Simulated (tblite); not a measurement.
# Geometry relaxation, with input and output: CH8AsGa2N

- system: CH8AsGa2N
- method: GFN2-xTB geometry optimisation, gas phase (tblite 0.8.0)

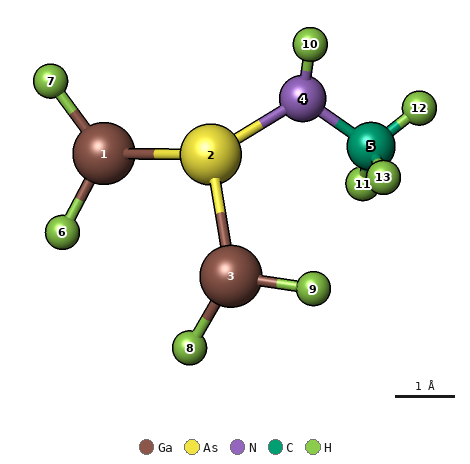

Fig. 1: The input geometry (ball-and-stick view, seen at a tilt; atoms are numbered from 1 in the order of the input). Sticks mark near contacts. Bond lengths as drawn: As–Ga 2.41 to 2.43 Å, As–N 1.90 Å, C–H 1.02 to 1.07 Å, C–N 1.43 Å, Ga–H 1.51 to 1.53 Å and H–N 1.02 Å.

Key numbers

```csv
quantity,value
outcome,converged
total energy,−377.1973 eV
hardware,"1 CPU thread, shared host"
wall time,1.5 s
peak memory,0.17 GiB
```

Input file
```
{"job": {"kind": "relax", "xc": "GFN2-xTB", "basis": "xTB"}, "charge": 0, "multiplicity": 1}
Ga     2.444727     0.594219     2.853535
As     0.876245     0.866075     1.018133
Ga     0.425074    -1.101825    -0.298556
N     -0.599878     2.006666     1.387083
C     -1.871267     1.357872     1.390619
H      2.929871    -0.831990     3.106840
H      3.500321     1.687875     2.987242
H      0.876055    -2.414632     0.321907
H     -0.905751    -1.104082    -1.020167
H     -0.549431     2.942997     0.984568
H     -1.923611     0.691676     2.165804
H     -2.620325     2.105147     1.534784
H     -2.034424     0.885167     0.491632
```

The first line tells a small driver script what to run in tblite; the rest is the geometry in Å.

Command:
```bash
OMP_NUM_THREADS=1 python <driver script> task.json out
```

What the program printed
```
step      E/eV     max force
  0    -375.16556    2.753
  1    -375.50765    1.804
  2    -375.75742    1.775
  3    -375.97281    1.558
  4    -376.15330    1.291
  5    -376.27557    0.963
  6    -376.35277    0.533
  7    -376.38582    0.476
  8    -376.42082    0.569
  9    -376.46422    0.591
 10    -376.49986    0.624
 11    -376.52999    0.498
 12    -376.55155    0.446
 13    -376.56564    0.355
 14    -376.57449    0.255
 15    -376.58201    0.286
 16    -376.59221    0.370
 17    -376.60521    0.384
 18    -376.61739    0.318
 19    -376.62815    0.290
 20    -376.64095    0.345
 21    -376.65683    0.424
 22    -376.67311    0.382
 23    -376.68841    0.320
 24    -376.70291    0.357
 25    -376.71937    0.433
 26    -376.73969    0.431
 27    -376.75681    0.288
 28    -376.76802    0.265
 29    -376.77898    0.312
 30    -376.79038    0.332
 31    -376.79886    0.282
 32    -376.80441    0.171
 33    -376.80856    0.201
 34    -376.81314    0.231
 35    -376.81815    0.227
 36    -376.82170    0.156
 37    -376.82356    0.167
 38    -376.82575    0.150
 39    -376.82787    0.137
 40    -376.83053    0.123
 41    -376.83251    0.130
 42    -376.83560    0.143
 43    -376.83873    0.177
 44    -376.84169    0.147
 45    -376.84368    0.113
 46    -376.84515    0.095
 47    -376.84629    0.092
 48    -376.84718    0.087
 49    -376.84814    0.080
 50    -376.84943    0.088
 51    -376.85109    0.109
 52    -376.85280    0.116
 53    -376.85439    0.091
 54    -376.85585    0.080
 55    -376.85731    0.078
 56    -376.85863    0.085
 57    -376.85985    0.078
 58    -376.86109    0.118
 59    -376.86304    0.145
 60    -376.86631    0.156
 61    -376.87108    0.189
 62    -376.87695    0.241
 63    -376.88411    0.245
 64    -376.88677    0.357
 65    -376.89790    0.233
 66    -376.90425    0.186
 67    -376.91732    0.237
 68    -376.92267    0.241
 69    -376.93315    0.231
 70    -376.95088    0.252
 71    -376.95744    0.328
 72    -376.96721    0.277
 73    -376.98329    0.240
 74    -376.99314    0.313
 75    -377.00712    0.248
 76    -377.01645    0.211
 77    -377.02335    0.274
 78    -377.03051    0.219
 79    -377.03866    0.223
 80    -377.04513    0.192
 81    -377.05066    0.204
 82    -377.05649    0.261
 83    -377.06371    0.236
 84    -377.07217    0.222
 85    -377.07877    0.122
 86    -377.08120    0.120
 87    -377.08284    0.114
 88    -377.08494    0.109
 89    -377.08727    0.133
 90    -377.08984    0.150
 91    -377.09299    0.180
 92    -377.09738    0.241
 93    -377.10360    0.271
 94    -377.11167    0.248
 95    -377.12074    0.217
 96    -377.12907    0.182
 97    -377.13560    0.170
 98    -377.13928    0.199
 99    -377.14145    0.188
100    -377.14407    0.112
101    -377.14619    0.094
102    -377.14767    0.086
103    -377.14907    0.078
104    -377.15057    0.068
105    -377.15225    0.071
106    -377.15372    0.087
107    -377.15469    0.088
108    -377.15549    0.075
109    -377.15687    0.070
110    -377.15872    0.092
111    -377.16072    0.112
112    -377.16234    0.097
113    -377.16368    0.101
114    -377.16488    0.082
115    -377.16578    0.073
116    -377.16634    0.058
117    -377.16669    0.051
118    -377.16703    0.046
119    -377.16745    0.062
120    -377.16803    0.075
121    -377.16879    0.071
122    -377.16973    0.082
123    -377.17072    0.088
124    -377.17168    0.097
125    -377.17267    0.113
126    -377.17385    0.096
127    -377.17512    0.097
128    -377.17633    0.076
129    -377.17737    0.083
130    -377.17840    0.079
131    -377.17946    0.079
132    -377.18071    0.097
133    -377.18216    0.087
134    -377.18367    0.097
135    -377.18503    0.090
136    -377.18611    0.096
137    -377.18678    0.083
138    -377.18741    0.061
139    -377.18782    0.047
140    -377.18810    0.038
141    -377.18832    0.032
142    -377.18848    0.031
143    -377.18858    0.024
144    -377.18866    0.022
145    -377.18875    0.023
146    -377.18885    0.029
147    -377.18900    0.033
148    -377.18919    0.045
149    -377.18949    0.070
150    -377.18998    0.090
151    -377.19076    0.093
152    -377.19173    0.098
153    -377.19260    0.065
154    -377.19314    0.065
155    -377.19336    0.067
156    -377.19376    0.059
157    -377.19413    0.042
158    -377.19467    0.066
159    -377.19490    0.066
160    -377.19545    0.056
161    -377.19582    0.046
162    -377.19609    0.049
163    -377.19628    0.038
164    -377.19650    0.034
165    -377.19672    0.028
166    -377.19693    0.021
167    -377.19700    0.021
168    -377.19709    0.019
169    -377.19715    0.017
170    -377.19721    0.014
171    -377.19724    0.009
172    -377.19727    0.010
173    -377.19728    0.008
```

Trajectory as extended XYZ (Å, eV, eV/Å), 8 of the 26 frames kept, from step=0 to step=173
```
13
Properties=species:S:1:pos:R:3:forces:R:3 step=0 energy=-375.16556
Ga    2.4447    0.5942    2.8535   -1.1500  -0.1080  -0.4460
As    0.8762    0.8661    1.0181    1.0360   1.3640  -0.5980
Ga    0.4251   -1.1018   -0.2986   -0.2410   0.7100   1.2200
N    -0.5999    2.0067    1.3871    1.4900  -0.0470   0.7750
C    -1.8713    1.3579    1.3906    0.0450   2.4660  -0.2190
H     2.9299   -0.8320    3.1068    0.4800  -0.7360   0.3540
H     3.5003    1.6879    2.9872    0.4650   0.5160   0.1980
H     0.8761   -2.4146    0.3219    0.3820  -0.8750  -0.0960
H    -0.9058   -1.1041   -1.0202   -0.6940  -0.1910  -0.8030
H    -0.5494    2.9430    0.9846   -0.1980  -0.5000  -0.2610
H    -1.9236    0.6917    2.1658   -0.0320  -1.8140   2.0160
H    -2.6203    2.1051    1.5348   -0.8400   0.5680   0.1360
H    -2.0344    0.8852    0.4916   -0.7440  -1.3530  -2.2800
13
Properties=species:S:1:pos:R:3:forces:R:3 step=28 energy=-376.76802
Ga    2.3505    0.6201    2.3811    0.0300   0.1570   0.0650
As    1.0882    1.3977    0.3656   -0.0870  -0.0880  -0.0050
Ga    0.2225   -0.9383    0.0522   -0.0670   0.2260   0.1220
N    -0.3971    1.9926    1.4240   -0.0770  -0.0340   0.1850
C    -1.6432    1.2600    1.3222   -0.0210  -0.1290   0.0280
H     2.4750   -0.8237    3.1138   -0.0220  -0.0610  -0.0370
H     3.2880    1.6339    3.2995   -0.1470  -0.1070  -0.1420
H     0.8455   -2.3481    0.5285    0.0110  -0.0030  -0.0410
H    -1.1685   -1.2004   -0.7914    0.1520  -0.0310   0.0930
H    -0.5783    2.9794    1.2621    0.1290  -0.0250  -0.1260
H    -1.5793    0.3605    1.9549    0.1340  -0.1400   0.0330
H    -2.4807    1.8468    1.7071    0.0890   0.0730  -0.1070
H    -1.8749    0.9046    0.3037   -0.1230   0.1620  -0.0680
13
Properties=species:S:1:pos:R:3:forces:R:3 step=49 energy=-376.84814
Ga    2.2366    0.6272    2.2795    0.0160   0.0040   0.0300
As    1.0948    1.4117    0.2518    0.0020   0.0220  -0.0090
Ga    0.2768   -0.9079    0.1676    0.0010  -0.0190  -0.0240
N    -0.3298    1.9557    1.4575   -0.0440   0.0010  -0.0440
C    -1.5877    1.2523    1.3120   -0.0630  -0.0010   0.0090
H     2.2520   -0.8483    2.9647    0.0120   0.0250  -0.0190
H     3.0574    1.6206    3.2568   -0.0410  -0.0240   0.0110
H     0.9594   -2.2947    0.6297   -0.0130   0.0330  -0.0240
H    -1.1340   -1.2143   -0.5734    0.0070  -0.0770   0.0200
H    -0.5020    2.9469    1.2954    0.0640  -0.0190   0.0250
H    -1.4792    0.2416    1.7517    0.0010   0.0600  -0.0040
H    -2.3734    1.7759    1.8622    0.0260  -0.0080   0.0210
H    -1.9233    1.1186    0.2678    0.0320   0.0040   0.0080
13
Properties=species:S:1:pos:R:3:forces:R:3 step=77 energy=-377.02335
Ga    1.7286    0.7025    2.1116    0.1580   0.1000   0.0120
As    1.0311    1.3109   -0.1399    0.1090   0.0060  -0.0570
Ga    0.4714   -1.0865    0.1229    0.0650  -0.0420   0.0190
N    -0.0936    1.7436    1.4834    0.1260  -0.1970   0.1420
C    -1.5008    1.4042    1.3750   -0.0220  -0.0250  -0.1330
H     2.0660   -0.7609    2.6572   -0.1220  -0.0280   0.0550
H     2.0420    1.7660    3.2255    0.0240   0.1010  -0.0080
H     1.4042   -2.3504    0.4883   -0.0160   0.0480  -0.0810
H    -1.0170   -1.6913   -0.0624   -0.0890  -0.0110  -0.0160
H     0.0023    2.7488    1.6384    0.0060  -0.0100  -0.0010
H    -1.6013    0.3092    1.3665   -0.0450   0.0430   0.0760
H    -2.0616    1.8075    2.2208   -0.0260  -0.0360  -0.0010
H    -1.9238    1.7817    0.4361   -0.1690   0.0500  -0.0080
13
Properties=species:S:1:pos:R:3:forces:R:3 step=98 energy=-377.13928
Ga    1.7382    0.7835    2.1756   -0.0150   0.0260   0.1970
As    1.1189    1.2629   -0.1011   -0.0170   0.0210  -0.1560
Ga    0.4740   -1.1071    0.0113   -0.0520  -0.0370   0.0520
N    -0.0389    1.6759    1.5338   -0.0430   0.0840  -0.0530
C    -1.4490    1.3219    1.4198   -0.0290   0.0100  -0.0150
H     1.3493   -0.4577    3.0582   -0.0150  -0.0530  -0.0670
H     2.4228    1.9388    2.9956    0.0010  -0.0270   0.0020
H     1.3983   -2.4050    0.2091    0.0150  -0.0150  -0.0260
H    -1.0438   -1.6660   -0.2114    0.0670   0.0470   0.0220
H     0.0245    2.6885    1.6559    0.0350   0.0410  -0.0040
H    -1.5359    0.2298    1.3830   -0.0310  -0.0240   0.0020
H    -2.0118    1.6801    2.2884    0.0690  -0.0080  -0.0430
H    -1.8988    1.7395    0.5054    0.0150  -0.0650   0.0880
13
Properties=species:S:1:pos:R:3:forces:R:3 step=126 energy=-377.17385
Ga    1.6241    0.7814    2.1447    0.0080  -0.0070   0.0170
As    1.1280    1.2776   -0.1856   -0.0350   0.0120   0.0540
Ga    0.5636   -1.0999    0.0894    0.0300   0.0290  -0.0470
N    -0.0452    1.7591    1.4475    0.0920   0.0250   0.0110
C    -1.4415    1.3398    1.4363    0.0660   0.0230  -0.0560
H     1.0139   -0.4724    2.8868   -0.0170  -0.0590   0.0100
H     2.4458    1.7151    3.0973   -0.0220   0.0130  -0.0490
H     1.5821   -2.3360    0.1068   -0.0100  -0.0170  -0.0040
H    -0.9288   -1.7126    0.0678   -0.0030  -0.0200   0.0440
H     0.0023    2.7773    1.5105   -0.0400   0.0150   0.0140
H    -1.4786    0.2444    1.4234   -0.0210   0.0000   0.0100
H    -1.9444    1.6888    2.3416   -0.0210   0.0110   0.0010
H    -1.9737    1.7225    0.5571   -0.0280  -0.0260  -0.0060
13
Properties=species:S:1:pos:R:3:forces:R:3 step=147 energy=-377.18900
Ga    1.5785    0.7362    2.1591    0.0060  -0.0180   0.0010
As    1.1281    1.2953   -0.1660    0.0070  -0.0040  -0.0010
Ga    0.5798   -1.0841    0.0728    0.0110   0.0250   0.0020
N    -0.0385    1.7808    1.4619   -0.0150   0.0050  -0.0130
C    -1.4338    1.3572    1.4266   -0.0270  -0.0170   0.0090
H     0.9422   -0.5215    2.8773    0.0080   0.0080   0.0070
H     2.4178    1.6557    3.0999    0.0090   0.0060   0.0090
H     1.6047   -2.2863   -0.1996   -0.0040  -0.0100  -0.0090
H    -0.8485   -1.7502    0.3844   -0.0140  -0.0130   0.0150
H     0.0037    2.7988    1.5250    0.0010   0.0120   0.0090
H    -1.4741    0.2708    1.5647    0.0040  -0.0060  -0.0250
H    -1.9937    1.8225    2.2421    0.0120   0.0010   0.0080
H    -1.9187    1.6100    0.4753    0.0000   0.0100  -0.0120
13
Properties=species:S:1:pos:R:3:forces:R:3 step=173 energy=-377.19728
Ga    1.5665    0.7189    2.1992    0.0020  -0.0060   0.0020
As    1.1357    1.2575   -0.1394    0.0010   0.0060  -0.0050
Ga    0.5984   -1.1171    0.0955    0.0020   0.0020   0.0020
N    -0.0472    1.7561    1.4616   -0.0030   0.0000   0.0000
C    -1.4566    1.3865    1.3763   -0.0020   0.0000   0.0040
H     0.9733   -0.5154    2.9743    0.0000   0.0030   0.0010
H     2.3834    1.7036    3.0995    0.0000  -0.0040  -0.0040
H     1.5231   -2.2808   -0.5130   -0.0010   0.0010   0.0030
H    -0.6933   -1.8318    0.7319    0.0030   0.0000   0.0010
H     0.0260    2.7712    1.5532    0.0010  -0.0060  -0.0010
H    -1.5343    0.2941    1.3524    0.0000   0.0040  -0.0010
H    -1.9946    1.7482    2.2564   -0.0030  -0.0010   0.0010
H    -1.9328    1.7941    0.4756    0.0020   0.0000  -0.0030
```

Hardware used: one thread of Arm Neoverse V2. The machine was shared with other jobs.
